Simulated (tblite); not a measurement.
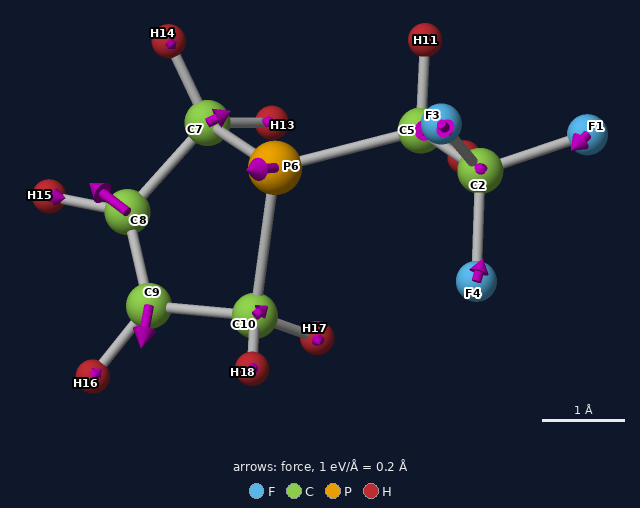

Starting geometry of C6H8F3P with the computed forces as purple arrows. Style: ball-and-stick. Shown at a tilt.

Method: GFN2-xTB geometry optimisation, gas phase in tblite 0.8.0. 

Q: What follows when this structure is relaxed?

A: It isn't relaxed: the largest force vector, on a C atom, is 3.53 eV/Å. The final displacements have little in common with the starting forces (cosine between the two patterns 0.08). The largest moves after the best rigid fit, 1.60 Å, are those of H atoms. Largest moves by element: H 1.60 Å, C 0.76 Å, F 0.70 Å, P 0.56 Å. Among the contacts that change: C–P 1.839 → 1.884 Å, C–H 1.122 → 1.078 Å, C–F 1.389 → 1.347 Å, C–C 1.287 → 1.321 Å. Among the angles between lasting bonds that change: C–P–C 113.0° → 95.0°, C–P–C 112.0° → 97.7°, H–C–H 115.1° → 107.1°. Over 90 geometry steps the energy falls by 88.6 kJ/mol. The run took 0.61 s on 1 thread of Arm Neoverse V2 (shared host).
